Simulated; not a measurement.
# Li2TeH2O (built on the sites of a database entry of LiHO), mode at Γ of 311.7i cm⁻¹, pattern of space group no. 8: energy from the parent against largest atomic shift, fitted and tested on a withheld row

System: Li2TeH2O (built on the sites of a database entry of LiHO), mode at Γ of 311.7i cm⁻¹, pattern of space group no. 8, 2 Li, 2 H, 1 O and 1 Te in the cell. Cell as run: a = 4.245, b = 4.245, c = 4.281 Å, angles 90.0, 90.0, 90.0°, 6 atoms. From the study “What Li2TeH2O (built on the sites of a database entry of LiHO) distorts into”.

Method: DFT PBEsol, scalar-relativistic, plane waves, PAW. Settings shared by all rows: cutoff 420 eV. Each path keeps the symmetry of its pattern, so a lower phase may lie along a pattern not tried. Spin-orbit coupling is left out, which can matter for the heavy elements here. A phonon run warned that its eigensolver left some bands unconverged in a pass. The starting cell was built on a prototype and not taken from a measurement, so the phase need not exist.

Computed values, one withheld:

```
largest atomic shift (Å)  energy from the parent (meV/atom)
                       0                              0.000
                    0.04                             -0.056
                    0.08                             -0.216
                    0.14                                  ?
                    0.22                             -1.216
                    0.32                             -1.547
                    0.45                              0.183
                     0.6                              7.523
```

Choose a law, fit it, and give the withheld energy from the parent (largest atomic shift = 0.14 Å).

**Law.** Measured from the parent, where it is zero, the energy is expanded in even powers of the amplitude, as for a mode whose two signs are alike. In symbols, E = c2 u² + c4 u⁴ + c6 u⁶, with energy from the parent in meV/atom.

**Fit.** Least squares on 6 rows gives c2 = -34.3816, c4 = 200.988 and c6 = -131.773.

```
largest atomic shift (Å)  computed      fit  computed − fit
                    0.04    -0.056  -0.0545         -0.0015
                    0.08    -0.216  -0.2118         -0.0042
                    0.22    -1.216  -1.2082         -0.0078
                    0.32    -1.547  -1.5547          0.0077
                    0.45     0.183   0.1853         -0.0023
                     0.6     7.523   7.5227          0.0003
```

The quadratic term is negative, so the parent is unstable along this mode; the fit's minimum lies at u = 0.307 Å, 1.57 meV/atom down.

**Prediction.** At largest atomic shift = 0.14 Å the law predicts -0.5977 meV/atom. The computed value is -0.607 meV/atom, 0.0093 below the prediction. The row lies between fitted rows, so this is an interpolation. The miss is 1.9 times the rms residual of the fit, 0.0049.

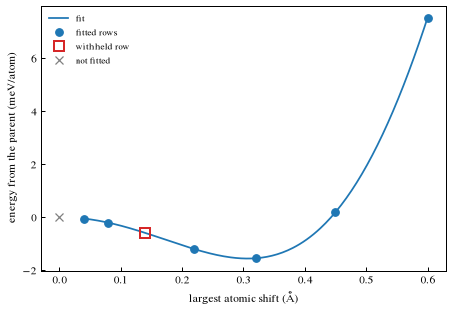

The rows, the fitted law and the withheld row.

Wall times in the study that this comes from, which may hold more runs than are used here (PBEsol, Li2TeH2O, cutoff 420 eV), all on 8 threads of AMD EPYC 9R45 (Zen 5), shared host:

| run | atoms | k-mesh | q-mesh | runs | wall time |
| --- | --- | --- | --- | --- | --- |
| SCF | 6 | 4×4×4 | – | 1 | 1 s |
| cell relaxation | 6 | 6×6×4 | – | 1 | 4 s |
| cell relaxation | 6 | 8×8×8 | – | 2 | 4.4 to 7.3 s each |
| SCF | 6 | 8×8×8 | – | 10 | 0.65 to 2.6 s each |
| DFPT phonons | 6 | 8×8×8 | – | 1 | 11 s |
| DFPT phonons | 6 | 8×8×8 | 4×4×4 | 1 | 5.8 min |
| SCF | 12 | 8×6×6 | – | 24 | 1.4 to 2.5 s each |
| cell relaxation | 12 | 8×6×6 | – | 3 | 54 s to 1.8 min each |

[Logs are printed without paths, hosts, clocks, repeated set-up lines and the standing remarks that a program may print on its own settings, such as how far it seeks lower states.]

[Hosts, paths, dates, database ids (printed as entryN), source tags and the programs' standing remarks are cut or masked in the printed files.]
